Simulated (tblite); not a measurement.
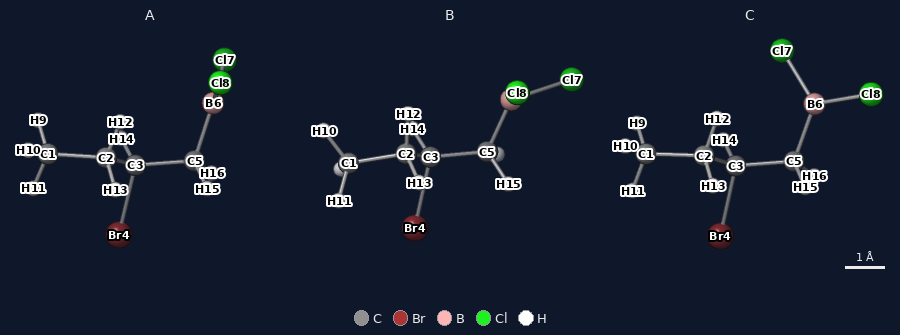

3 geometries from one relaxation of C$_{4}$H$_{8}$BBrCl$_{2}$, in shuffled order. Style: ball-and-stick. Shown from a free direction.

Theory: GFN2-xTB geometry optimisation, gas phase in tblite 0.8.0. 

**Put them in the order of the run, from the start to the converged end.**

B, A, C. They are steps 0, 96, 149, at +1.358 eV, +0.051 eV relative to the last. The largest move after the best rigid fit is that of Cl7, 2.45 Å. Largest moves by element: Cl 2.45 Å, H 1.20 Å, C 0.43 Å, Br 0.26 Å, B 0.15 Å. Near-neighbour distances that change, for instance: C1–Br4 2.966 → 3.308 Å, B6–Cl7 1.875 → 1.719 Å, B6–Cl8 1.860 → 1.716 Å, C3–C5 1.476 → 1.526 Å. Among the angles between lasting bonds that change: C5–B6–Cl7 114.2° → 121.4°, Cl7–B6–Cl8 111.8° → 118.5°, C1–C2–C3 106.3° → 112.8°. Among other motions, groups turn about C1–C2 by about 55°. After 149 geometry steps the energy has fallen by 1.358 eV. The run took 2.3 s on 1 thread of Arm Neoverse N1, on a shared host.
